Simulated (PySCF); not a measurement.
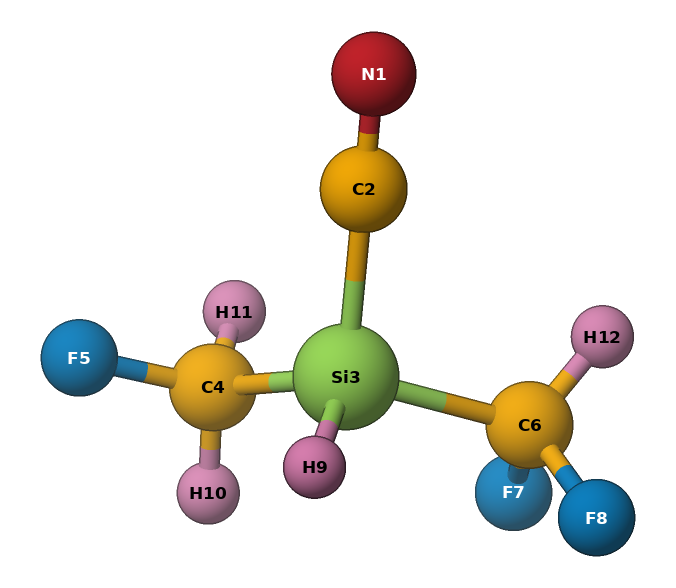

Computed geometry: GFN2-xTB optimisation. No frequency run is at hand to confirm it as a minimum. Electric field gradients from the ground-state density, PBE0/pcSseg-1 (PySCF 2.14.0), non-relativistic apart from any core potentials.

Give the largest field-gradient component, the quadrupole coupling constant and the asymmetry for 14N at N1 (Q = 20.44 mb), 2H at H9 (Q = 2.86 mb), 2H at H10 (Q = 2.86 mb), 2H at H11 (Q = 2.86 mb), 2H at H12 (Q = 2.86 mb).

```
atom  V_zz (a.u.)  e²qQ/h (MHz)     η
  N1       −1.180         −5.67  0.01
  H9        0.161         0.108  0.02
 H10        0.291         0.195  0.08
 H11        0.290         0.195  0.09
 H12        0.271         0.182  0.05
```

The geometry is semi-empirical. Around Si such bond lengths and angles can be off by a tenth of an ångström or more and by several degrees, and values that hang on the shape move with them.

Run time: the PBE0/pcSseg-1 NMR shielding run behind this (12 atoms in its input) took 58 s of wall time on one thread of Intel Xeon at 2.5 GHz, with a peak memory of 0.73 GiB. The host was shared, so the time is rough.
